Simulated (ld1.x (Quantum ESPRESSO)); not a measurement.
# An ultrasoft potential for tantalum, from input to tests

Do these settings give a usable potential? It is generated, then checked for transferability, scattering, ghosts and hardness.

Method: ld1.x (Quantum ESPRESSO) 7.5, LDA (PW92), scalar-relativistic.

## (1) Settings

Typed settings, in words:

```
element                 : tantalum (Ta, Z = 73)
type                    : ultrasoft
frozen core             : [Xe] 4f14
valence charge          : 5
reference configuration : 5d3 6s2 6p0
partial waves           : 6s (bound): rcut 2.60, rcutus 3.02 bohr; 6s channel at 0.45 Ry: rcut 2.60, rcutus 3.02 bohr; 6p (bound, empty): rcut 2.68, rcutus 3.78 bohr; 6p channel at 0.6 Ry: rcut 2.68, rcutus 3.78 bohr; 5d (bound): rcut 2.26, rcutus 2.50 bohr; 5d channel at 1 Ry: rcut 2.26, rcutus 2.50 bohr; 5f channel at 0.2 Ry: rcut 3.06, rcutus 3.68 bohr
local potential         : all-electron potential smoothed inside 3.64 bohr (lloc = -1)
core correction         : Bessel-smoothed model core, default radius (core density twice the valence density)
augmentation charge     : built from norm-conserving waves at rcut, not smoothed further
```

An earlier all-electron run gives the scale for the radii.

All-electron outer shells of the reference configuration (LDA (PW92), scalar-relativistic, ld1.x):

```csv
shell,level (eV),outermost node (bohr),outermost maximum (bohr)
5p,-39.56,0.58,1.13
4f,-24.93,–,0.44
6s,-5.61,1.32,2.74
5d,-3.78,0.65,1.58
6p,-1.48,1.59,3.89
```

## (2) Generating the potential

Contents of Ta.in:

```
 &input
   title='Ta', zed=73., rel=1, dft='PW', iswitch=3,
   config='[Xe] 4f14 5d3 5f-2 6s2 6p0',
   nld=4, rlderiv=4.10, eminld=-2.0, emaxld=5.0, deld=0.02
 /
 &inputp
   pseudotype=3, tm=.true., lloc=-1, rcloc=3.64,
   nlcc=.true., new_core_ps=.true.,
   file_pseudopw='Ta.UPF', file_wfcaegen='ae.wfc', file_wfcncgen='nc.wfc', file_beta='beta', file_chi='chi', file_wfcusgen='us.wfc'
 /
7
6S  1  0   2.00   0.00  2.60  3.02  0.0
6S  1  0   0.00   0.45  2.60  3.02  0.0
6P  2  1   0.00   0.00  2.68  3.78  0.0
6P  2  1   0.00   0.60  2.68  3.78  0.0
5D  3  2   3.00   0.00  2.26  2.50  0.0
5D  3  2   0.00   1.00  2.26  2.50  0.0
5F  4  3  -2.00   0.20  3.06  3.68  0.0
 &test
   configts(1)='5d3 6s2 6p0'
 /
```

On the command line:

```bash
ld1.x < Ta.in > Ta.out
```

Output in Ta.out (without the banner and most projector matrices):

```text
     Program LD1 v.7.5

     !!!!!!!!!!!!!!!!!!! WARNING !!!!!!!!!!!!!!!!!!!!!!!
     Message from routine ld1_readin:
     US requires at least two energies per channel 5F
     !!!!!!!!!!!!!!!!!!!!!!!!!!!!!!!!!!!!!!!!!!!!!!!!!!!
     --------------------------- All-electron run ----------------------------

     Ta
     scalar relativistic calculation

     atomic number is 73.00
     dft =PW   lsd =0 sic =0 latt =0  beta=0.20 tr2=1.0E-14
     Exchange-correlation= PW
                           (   1   4   0   0   0   0   0)
     mesh =1273 r(mesh) = 100.43799 a.u. xmin = -7.00 dx = 0.01250
     1 Ry =  13.60569312 eV, c = 137.03599908

     n l     nl                  e(Ry)          e(Ha)          e(eV)
     1 0     1S 1( 2.00)     -4947.5398     -2473.7699    -67314.7087
     2 0     2S 1( 2.00)      -850.1241      -425.0620    -11566.5271
     2 1     2P 1( 6.00)      -745.2653      -372.6327    -10139.8511
     3 0     3S 1( 2.00)      -194.7097       -97.3548     -2649.1598
     3 1     3P 1( 6.00)      -163.5274       -81.7637     -2224.9032
     4 0     4S 1( 2.00)       -39.6482       -19.8241      -539.4406
     4 1     4P 1( 6.00)       -29.4148       -14.7074      -400.2083
     3 2     3D 1(10.00)      -127.0837       -63.5419     -1729.0623
     5 0     5S 1( 2.00)        -5.3797        -2.6898       -73.1939
     5 1     5P 1( 6.00)        -2.9078        -1.4539       -39.5624
     4 2     4D 1(10.00)       -16.3167        -8.1584      -222.0007
     4 3     4F 1(14.00)        -1.8323        -0.9161       -24.9291
     5 2     5D 1( 3.00)        -0.2780        -0.1390        -3.7826
     6 0     6S 1( 2.00)        -0.4125        -0.2063        -5.6128
     6 1     6P 1( 0.00)        -0.1086        -0.0543        -1.4776

     final scf error:  5.7E-15 reached in  28 iterations

     Etot =  -31190.686556 Ry,  -15595.343278 Ha, -424370.909575 eV

     Ekin =   34267.194789 Ry,   17133.597395 Ha,  466228.936487 eV
     Encl =  -77054.235845 Ry,  -38527.117922 Ha,-1048376.286730 eV
     Eh   =   12208.120285 Ry,    6104.060143 Ha,  166099.938211 eV
     Exc  =    -611.765786 Ry,    -305.882893 Ha,   -8323.497542 eV

     normalization and overlap integrals

     s(1S/1S) =  1.000000  <r> =   0.0187  <r2> =    0.0005  r(max) =   0.0116
     s(2S/2S) =  1.000000  <r> =   0.0790  <r2> =    0.0074  r(max) =   0.0670
     s(2P/2P) =  1.000000  <r> =   0.0706  <r2> =    0.0061  r(max) =   0.0549
     s(3S/3S) =  1.000000  <r> =   0.2050  <r2> =    0.0480  r(max) =   0.1891
     s(3P/3P) =  1.000000  <r> =   0.2050  <r2> =    0.0487  r(max) =   0.1868
     s(4S/4S) =  1.000000  <r> =   0.4590  <r2> =    0.2379  r(max) =   0.4315
     s(4P/4P) =  1.000000  <r> =   0.4880  <r2> =    0.2710  r(max) =   0.4480
     s(3D/3D) =  1.000000  <r> =   0.1857  <r2> =    0.0404  r(max) =   0.1510
     s(5S/5S) =  1.000000  <r> =   1.0994  <r2> =    1.3599  r(max) =   0.9847
     s(5P/5P) =  1.000000  <r> =   1.2942  <r2> =    1.9043  r(max) =   1.1298
     s(4D/4D) =  1.000000  <r> =   0.5233  <r2> =    0.3177  r(max) =   0.4593
     s(4F/4F) =  1.000000  <r> =   0.6394  <r2> =    0.5211  r(max) =   0.4424
     s(5D/5D) =  1.000000  <r> =   2.2470  <r2> =    6.2421  r(max) =   1.5833
     s(6S/6S) =  1.000000  <r> =   3.2789  <r2> =   12.2730  r(max) =   2.7443
     s(6P/6P) =  1.000000  <r> =   4.8466  <r2> =   27.4024  r(max) =   3.8944

     ------------------------ End of All-electron run ------------------------

     --------------------- Generating US pseudopotential ---------------------

      Generating local potential from pseudized AE potential:
      Matching radius rcloc =   3.6400

      Local pseudo, rcloc= 3.613 Estimated cut-off energy=     1.88 Ry

      Computing core charge for nlcc:

       r > 1.75 : true rho core
      Core charge pseudized with two Bessel functions
      Integrated core pseudo-charge :  13.78

      Wfc   6S  rcut= 2.610  Using Troullier-Martins method
      Wfc-us  6S rcutus= 3.033  Estimated cut-off energy=     5.00 Ry

      Wfc   6S  rcut= 2.610  Using Troullier-Martins method
      Wfc-us  6S rcutus= 3.033  Estimated cut-off energy=     6.85 Ry

      Wfc   6P  rcut= 2.677  Using Troullier-Martins method
      Wfc-us  6P rcutus= 3.798  Estimated cut-off energy=     5.17 Ry

      Wfc   6P  rcut= 2.677  Using Troullier-Martins method
      Wfc-us  6P rcutus= 3.798  Estimated cut-off energy=     6.89 Ry

      Wfc   5D  rcut= 2.247  Using Troullier-Martins method
      Wfc-us  5D rcutus= 2.483  Estimated cut-off energy=    18.69 Ry

      Wfc   5D  rcut= 2.247  Using Troullier-Martins method
      Wfc-us  5D rcutus= 2.483  Estimated cut-off energy=    30.95 Ry

      Wfc   5F  rcut= 3.033  Using Troullier-Martins method
      Wfc-us  5F rcutus= 3.704  Estimated cut-off energy=    10.30 Ry

     ------------------- End of pseudopotential generation -------------------

     [... the all-electron block is printed once more ...]


     Computing logarithmic derivative in   4.11982
     Computing logarithmic derivative in   4.11982
     Computing the partial wave expansion
     R is outside the sphere for l=    0 j= 0.00
     R is outside the sphere for l=    0 j= 0.00
     R is outside the sphere for l=    1 j= 0.00
     R is outside the sphere for l=    1 j= 0.00
     R is outside the sphere for l=    2 j= 0.00
     R is outside the sphere for l=    2 j= 0.00
     R is outside the sphere for l=    3 j= 0.00

     ---------------------- Testing the pseudopotential ----------------------

     Ta
     scalar relativistic calculation

     atomic number is 73.00   valence charge is  5.00
     dft =PW   lsd =0 sic =0 latt =0  beta=0.20 tr2=1.0E-14
     mesh =1273 r(mesh) = 100.43799 xmin = -7.00 dx = 0.01250

     n l     nl             e AE (Ry)        e PS (Ry)    De AE-PS (Ry)
     3 2     5D   1( 3.00)       -0.27802       -0.27802        0.00000
     1 0     6S   1( 2.00)       -0.41253       -0.41253        0.00000
     2 1     6P   1( 0.00)       -0.10860       -0.10860        0.00000

     eps = 8.0E-17  iter =  3

     Etot =  -31190.686556 Ry,  -15595.343278 Ha, -424370.909575 eV
     Etotps =   -30.554883 Ry,     -15.277442 Ha,    -415.720367 eV

     Ekin =       6.241476 Ry,       3.120738 Ha,      84.919609 eV
     Encl =     -18.696405 Ry,      -9.348202 Ha,    -254.377549 eV
     Ehrt =       8.531289 Ry,       4.265645 Ha,     116.074105 eV
     Ecxc =     -24.675057 Ry,     -12.337529 Ha,    -335.721256 eV
     (Ecc =     -20.764094 Ry,     -10.382047 Ha,    -282.509890 eV)
     Epseu=      -1.956187 Ry,      -0.978093 Ha,     -26.615277 eV

     ---------------------- End of pseudopotential test ----------------------
```

Run time: 1.4 s. Hardware: 1 thread of Neoverse-V1, shared host. This counts the later configuration tests of the new file too.

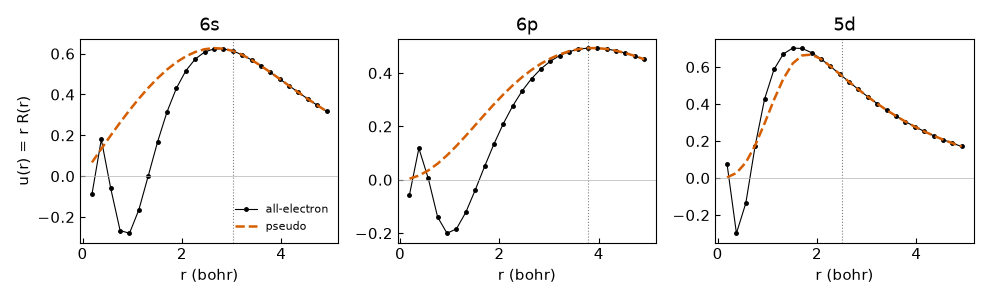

All-electron and pseudo partial waves (6s, 6p, 5d), with the matching radii dotted. The curves join 26 sampled radii, too few to resolve the innermost nodes.

## (3) Configuration tests

Contents of Ta.test.in:

```
 &input
   title='Ta', zed=73., rel=1, dft='PW', iswitch=2,
   config='[Xe] 4f14 5d3 5f-2 6s2 6p0'
 /
 &test
   file_pseudo='Ta.UPF', nconf=10,
   configts(1)='5d3 6s2 6p0',
   configts(2)='5d3 6s1 6p0',
   configts(3)='5d3 6s0 6p0',
   configts(4)='5d2 6s0 6p0',
   configts(5)='5d1 6s0 6p0',
   configts(6)='5d4 6s0 6p0',
   configts(7)='5d3 6s0 6p1',
   configts(8)='5d4 6s1 6p0',
   configts(9)='5d3 6s2 6p0', lsdts(9)=1,
   configts(10)='5d3 6s1 6p0', lsdts(10)=1
 /
```

On the command line:

```bash
ld1.x < Ta.test.in > Ta.test.out
```

Ta.test.out, the pseudopotential blocks, shortened:

```text
     ---------------------- Testing the pseudopotential ----------------------

     Ta
     scalar relativistic calculation

     atomic number is 73.00   valence charge is  5.00
     dft =PW   lsd =0 sic =0 latt =0  beta=0.20 tr2=1.0E-14
     mesh =1273 r(mesh) = 100.43799 xmin = -7.00 dx = 0.01250

     n l     nl             e AE (Ry)        e PS (Ry)    De AE-PS (Ry)
     3 2     5D   1( 3.00)       -0.27802       -0.27802        0.00000
     1 0     6S   1( 2.00)       -0.41253       -0.41253        0.00000
     2 1     6P   1( 0.00)       -0.10860       -0.10860        0.00000

     eps = 7.9E-17  iter =  3

     Etot =  -31190.686556 Ry,  -15595.343278 Ha, -424370.909573 eV
     Etotps =   -30.554883 Ry,     -15.277442 Ha,    -415.720367 eV

     Ekin =       6.241476 Ry,       3.120738 Ha,      84.919609 eV
     Encl =     -18.696405 Ry,      -9.348202 Ha,    -254.377549 eV
     Ehrt =       8.531289 Ry,       4.265645 Ha,     116.074105 eV
     Ecxc =     -24.675057 Ry,     -12.337529 Ha,    -335.721256 eV
     (Ecc =     -20.764094 Ry,     -10.382047 Ha,    -282.509890 eV)
     Epseu=      -1.956187 Ry,      -0.978093 Ha,     -26.615277 eV

     ---------------------- End of pseudopotential test ----------------------

     ---------------------- Testing the pseudopotential ----------------------

     Ta
     [...]
     n l     nl             e AE (Ry)        e PS (Ry)    De AE-PS (Ry)
     3 2     5D   1( 3.00)       -0.79066       -0.79072        0.00005
     1 0     6S   1( 1.00)       -0.87507       -0.87608        0.00102
     2 1     6P   1( 0.00)       -0.49854       -0.49914        0.00060

     eps = 1.2E-15  iter = 16

     Etot =  -31190.047581 Ry,  -15595.023790 Ha, -424362.215872 eV
     Etotps =   -29.915261 Ry,     -14.957631 Ha,    -407.017867 eV
     dEtot_ae =       0.638975 Ry
     dEtot_ps =       0.639622 Ry,   Delta E=      -0.000647 Ry

     [...]
     ---------------------- End of pseudopotential test ----------------------
```

8 tests gave no usable energy difference (5d3 6s0 6p0; 5d2 6s0 6p0; 5d1 6s0 6p0; 5d4 6s0 6p0; others); the test run stopped with "negative rho".

Energies count from the reference configuration 5d3 6s2 6p0; the error is all-electron less pseudo.

```tsv
valence configuration	charge	ΔE all-electron (eV)	error AE − PS (meV)
5d3 6s1 6p0	+1	8.694	-8.8
```

## (4) Scattering by logarithmic derivatives

Taken from the files of the generation run. The phase is arctan(r·u′/u) with u = r·R, unwrapped, with energies in Ry. A pole is an energy at which the radial function vanishes at the test radius. The pseudo phase is shifted by a multiple of π to meet the all-electron one at the reference energy. Levels narrower than the energy grid can be missing from the poles. The last column is the largest difference on the grid between −1 and +1 Ry.

```tsv
channel	radius (bohr)	reference (Ry)	poles AE	poles PS	window around the reference with phases within 0.05 rad (Ry)	largest difference near zero (rad)
s	4.12	-0.41	-0.04, 3.11	-0.04, 3.12, 4.42	below 4.0	0.001
p	4.12	-0.11	0.68, 4.09	0.68, 3.29	below 2.0	0.001
d	4.12	-0.28	-0.18, 2.04	-0.18, 0.45, 2.92	below 0.2	2.579
f	4.12	0.20	-1.83, 1.66, 4.33	1.72	-1.8 to 2.2	0.015
```

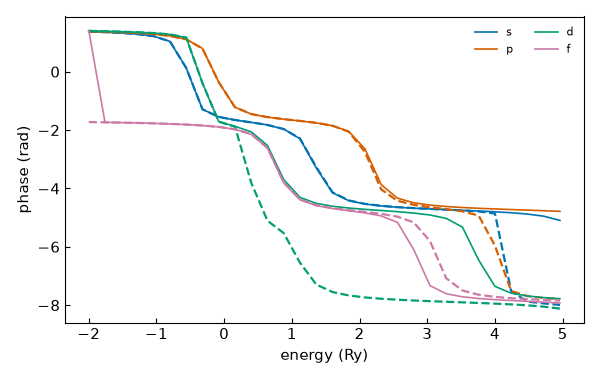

All-electron (solid) and pseudo (dashed) phases against energy.

## (5) Plane-wave convergence, by spherical Bessel functions

A separate test, outside the generator: the pseudo-atom's Hamiltonian at the reference potential is diagonalised in spherical Bessel functions j_l(qr) that vanish at 20 bohr, with q² up to the cutoff.

Even at 400 Ry an occupied level stays 192 mRy from its reference, so no cutoffs are read; the levels have long settled, so the basis size isn't the cause: the level found isn't the valence state, or the test fails for this file. The ghost test is not conclusive.

## (6) What came out

| quantity | value |
| --- | --- |
| cutoffs | not determined |
| bound ghosts | not determined |
| largest test error (AE − PS) | -8.8 meV, for 5d3 6s1 6p0 (8 tests unsolved) |
| largest phase difference near zero energy, channels read | 2.579 rad |
| lowest eigenvalue of the overlap (Bessel basis) | 0.346 (s) |

**Reading.** By total energies transferability is good where solved: the largest error is 8.8 meV on 8.7 eV, for 5d3 6s1 6p0. The test run broke off, so later configurations gave nothing; the verdict rests on few tests. Even at 400 Ry an occupied level stays 192 mRy from its reference, so no cutoffs are read; the levels have long settled, so the basis size isn't the cause: the level found isn't the valence state, or the test fails for this file. Ghosts could not be judged. Near zero energy the largest phase difference among the channels read is 2.58 rad, in the d channel. The pseudo curves have a pole with no partner nearby in the atom's: d at 0.45 Ry. At positive energy that is a spurious or a displaced resonance.
